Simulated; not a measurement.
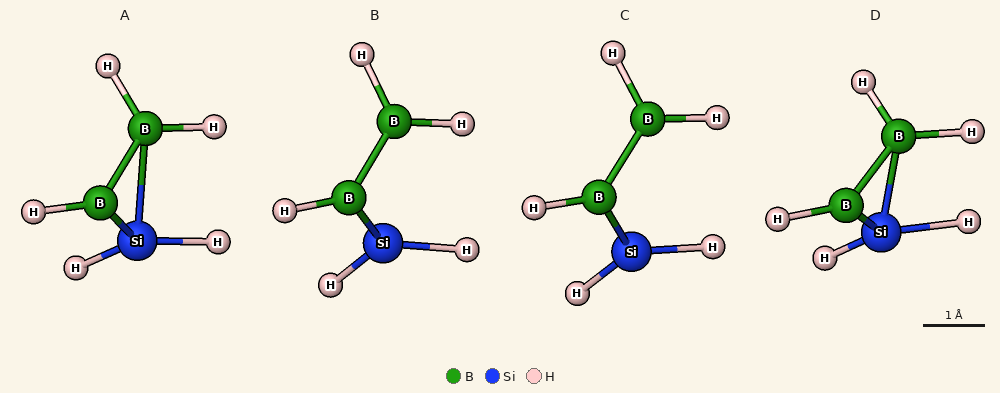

4 geometries from one relaxation of B2SiH5 (charge −1), in shuffled order. Style: ball-and-stick. Shown at a tilt.

Theory: RKS PBE-D4/def2-SVPD. Settings: force threshold 0.03 eV/Å; at most 250 steps.

> Order the frames from highest to lowest energy.

D, A, B, C. They are steps 0, 2, 4, 14, at +476.0 kJ/mol, +33.3 kJ/mol, +2.77 kJ/mol relative to the last. The atom that moves furthest after the best rigid fit is an H atom (0.70 Å). Largest moves by element: H 0.70 Å, Si 0.37 Å, B 0.35 Å. Among the contacts that change: B–Si 1.734 → 2.439 Å, B–Si 1.549 → 1.899 Å, H–Si 1.330 → 1.538 Å, B–H 1.095 → 1.237 Å. Bonds break, among them: B–Si (1.73 → 2.44 Å). Among the angles between lasting bonds that change: B–B–Si 66.3° → 87.1°, B–Si–H 112.8° → 127.7°, H–Si–H 114.7° → 103.9°. The energy falls by 476.0 kJ/mol in 11 accepted moves (14 points after the start). Largest force component: 13 eV/Å at the start, 0.0042 eV/Å at the end. The line search rejected the trial steps at points 8, 11, 13 of the run, counted from 0. Cost: 19 s on 2 threads of Intel Xeon 6975P-C (shared host).
